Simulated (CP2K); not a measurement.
# CdH2S2 (SMILES [SH][Cd][SH]) at GFN1-xTB

What is the energy change on altering one bond length of CdH2S2 at GFN1-xTB? 

The results are computed with CP2K 2026.2.

3 further runs of the same task are left out: 3 set aside as unsound or not needed.

**1. Starting point**

CdH2S2 has 5 atoms, charge 0, and is taken as a singlet. As SMILES, `[SH][Cd][SH]`. Geometry: relaxed at PBE0-D4/def2-TZVP.

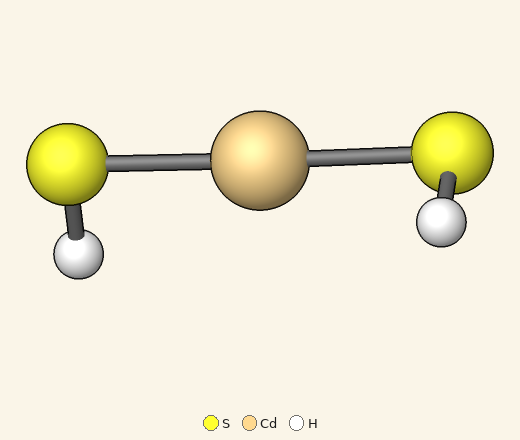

The structure, seen from a chosen angle (sulfur yellow, cadmium orange, hydrogen white).

**2. Energy and forces at GFN1-xTB**

File job.inp:

```
&GLOBAL
  PROJECT job
  RUN_TYPE ENERGY_FORCE
  PRINT_LEVEL MEDIUM
&END

&FORCE_EVAL
  METHOD QUICKSTEP
  &DFT
    CHARGE 0
    MULTIPLICITY 1
    &QS
      METHOD XTB
      EPS_DEFAULT 1.0E-10
      &XTB
        GFN_TYPE TBLITE
        &TBLITE
          METHOD GFN1
        &END
        CHECK_ATOMIC_CHARGES F
      &END
    &END
    &POISSON
      PERIODIC NONE
      POISSON_SOLVER ANALYTIC
    &END
    &SCF
      SCF_GUESS ATOMIC
      EPS_SCF 1.0E-06
      MAX_SCF 150
      ADDED_MOS 8
      &DIAGONALIZATION
        ALGORITHM STANDARD
      &END
      &MIXING
        METHOD DIRECT_P_MIXING
        ALPHA 0.4
      &END
    &END
    &PRINT
      &MOMENTS
        PERIODIC F
        REFERENCE COM
        MAX_MOMENT 1
      &END
      &MO ON
        ENERGIES T
        OCCUPATION_NUMBERS T
        NDIGITS 6
        &EACH
          QS_SCF 0
        &END
        ADD_LAST NUMERIC
      &END
      &HIRSHFELD OFF
      &END
    &END
  &END
  &SUBSYS
    &CELL
      ABC [angstrom] 11.2 11.2 12
      PERIODIC NONE
    &END
    &COORD
      UNIT bohr
      S     -1.6892262    -3.3869561    -2.4230068
      Cd    -0.2639947    -0.3926851     0.4884942
      S      1.1277886     2.5585002     3.4595216
      H     -2.5316661    -1.6249755    -4.0472264
      H      3.4513958     2.7066547     2.4439828
    &END
    &TOPOLOGY
      &CENTER_COORDINATES
      &END
    &END
  &END
  &PRINT
    &FORCES ON
    &END
  &END
&END
```

The run is started by

```sh
$ OMP_NUM_THREADS=1 cp2k.psmp -i job.inp -o job.out
```

The log of the run:

```text
CP2K| version string:                                       CP2K version 2026.2
[...]
 GLOBAL| Method name                                                        CP2K
[...]
 GLOBAL| Run type                                                   ENERGY_FORCE
[...]
                             - Atoms:                                          5
[...]
                             - Spherical basis functions:                     26
[...]
 Number of electrons:                                                         16
[...]
  *** SCF run converged in    11 steps ***
[...]
  Fermi energy:                                                -0.25213764942849
[...]
 TB_DIPOLE| Moment [Debye]          0.44049197       0.56805259      -0.78497222
 TB_DIPOLE| Derivative [a.u.]       0.00000000       0.00000000       0.00000000
[...]
 ENERGY| Total FORCE_EVAL ( QS ) energy [hartree]             -9.332718999416132
 FORCES| Atomic forces [hartree/bohr]
 FORCES|   Atom     x               y               z               |f|
 FORCES|      1 -4.14851913E-03  2.79935799E-03 -7.63086517E-03   9.12560790E-03
 FORCES|      2  6.76400051E-05  8.59613670E-05 -1.23376386E-04   1.64882563E-04
 FORCES|      3  8.62498225E-03  2.97235023E-03 -3.40609540E-04   9.12914013E-03
 FORCES|      4  2.35920369E-03 -5.88146838E-03  4.50835684E-03   7.77706845E-03
 FORCES|      5 -6.90330681E-03  2.37987938E-05  3.58649426E-03   7.77940566E-03
 FORCES| Sum    -3.12250226E-17 -4.98868525E-17 -2.55871713E-17
 FORCES| Total atomic force                                       6.41747880E-17
[...]
```

Run time: 1.3 s. Hardware: 1 thread of AMD EPYC 7R43 (Zen 3), shared host; peak memory 0.19 GiB.

**3. The distorted shape**

File qs.inp:

```
&GLOBAL
  PROJECT_NAME qs
  RUN_TYPE ENERGY_FORCE
  PRINT_LEVEL MEDIUM
&END

&FORCE_EVAL
  METHOD QS
  &DFT
    &QS
      METHOD XTB
      EPS_DEFAULT 1.0E-10
      &XTB
        GFN_TYPE TBLITE
        &TBLITE
          METHOD GFN1
        &END
        CHECK_ATOMIC_CHARGES F
      &END
    &END
    # isolated system
    &POISSON
      PERIODIC NONE
      POISSON_SOLVER ANALYTIC
    &END
    # SCF settings
    &SCF
      SCF_GUESS ATOMIC
      EPS_SCF 1.0E-06
      MAX_SCF 150
      ADDED_MOS 8
      &DIAGONALIZATION
        ALGORITHM STANDARD
      &END
      &MIXING
        METHOD DIRECT_P_MIXING
        ALPHA 0.4
      &END
    &END
    # extra output
    &PRINT
      &MOMENTS
        PERIODIC F
        REFERENCE COM
        MAX_MOMENT 1
      &END
      &MO ON
        ENERGIES T
        OCCUPATION_NUMBERS T
        NDIGITS 6
        &EACH
          QS_SCF 0
        &END
        ADD_LAST NUMERIC
      &END
      &HIRSHFELD OFF
      &END
    &END
  &END
  # structure
  &SUBSYS
    &CELL
      ABC 11.4 11.2 12.5
      PERIODIC NONE
    &END
    &COORD
      UNIT bohr
      S     -1.1837660    -4.4441388    -1.4484807
      Cd     0.2414654    -1.4498678     1.4630203
      S      1.6332487     1.5013175     4.4340477
      H     -2.5316661    -1.6249755    -4.0472264
      H      3.9568560     1.6494720     3.4185089
    &END
    &TOPOLOGY
      &CENTER_COORDINATES
      &END
    &END
  &END
  &PRINT
    &FORCES ON
    &END
  &END
&END
```

The run is started by

```sh
$ OMP_NUM_THREADS=1 cp2k.psmp qs.inp > qs.out
```

The log of the run:

```text
CP2K| version string:                                       CP2K version 2026.2
[...]
 GLOBAL| Method name                                                        CP2K
[...]
 GLOBAL| Run type                                                   ENERGY_FORCE
[...]
                             - Atoms:                                          5
[...]
                             - Spherical basis functions:                     26
[...]
 Number of electrons:                                                         16
[...]
  *** SCF run converged in    13 steps ***
[...]
  Fermi energy:                                                -0.34874522900681
[...]
 TB_DIPOLE| Moment [Debye]          0.66574207       0.22758912      -0.36394218
 TB_DIPOLE| Derivative [a.u.]       0.00000000       0.00000000       0.00000000
[...]
 ENERGY| Total FORCE_EVAL ( QS ) energy [hartree]             -9.232647457410607
 FORCES| Atomic forces [hartree/bohr]
 FORCES|   Atom     x               y               z               |f|
 FORCES|      1 -2.35388396E-02  4.01424198E-02 -4.51216145E-02   6.48186002E-02
 FORCES|      2 -7.09487072E-04  2.68387225E-03 -1.71095920E-03   3.26096972E-03
 FORCES|      3  7.80274747E-03  1.58914911E-03 -2.06617111E-03   8.22662300E-03
 FORCES|      4  2.34126224E-02 -4.43609882E-02  4.53152165E-02   6.75982027E-02
 FORCES|      5 -6.96704316E-03 -5.44529649E-05  3.58352839E-03   7.83481533E-03
 FORCES| Sum     1.47451495E-17 -3.08184468E-17  1.86482774E-17
 FORCES| Total atomic force                                       3.89224144E-17
[...]
```

Wall time 1.3 s (1 thread of AMD EPYC 7R43 (Zen 3), shared host); peak memory 0.19 GiB.

**4. Summary of results**

Level: GFN1-xTB.

| quantity | value |
| --- | --- |
| first shape: total energy | -9.33272 Eh |
| first shape: dipole moment (from atomic charges alone) | 1.06 D |
| first shape: HOMO energy | -10.29 eV |
| first shape: LUMO energy | -5.97 eV |
| first shape: HOMO–LUMO gap | 4.32 eV |
| first shape: largest force on an atom | 0.469 eV/Å |
| distorted shape: total energy | -9.23265 Eh |
| distorted shape: dipole moment (from atomic charges alone) | 0.79 D |
| distorted shape: HOMO energy | -10.43 eV |
| distorted shape: LUMO energy | -8.60 eV |
| distorted shape: HOMO–LUMO gap | 1.83 eV |
| distorted shape: largest force on an atom | 3.476 eV/Å |
| energy change with the S1–H4 bond stretched from 1.344 to 2.151 Å | 2.723 eV |

**Reading.** One bond (distorted shape) is far stretched, which a spin-restricted single reference describes badly. With the S1–H4 bond stretched from 1.344 to 2.151 Å the energy rises by 2.72 eV (263 kJ/mol). The first shape isn't relaxed at this level, so the change isn't measured from a minimum. A restricted reference can't describe the breaking bond well at this length. The largest force (first shape) is 0.47 eV/Å: the shape isn't a stationary point for this species at this level. The dipole (first shape) comes from point charges on the atoms alone, without atomic dipoles, so it is partial. The dipole (distorted shape) comes from point charges on the atoms alone, without atomic dipoles, so it is partial.
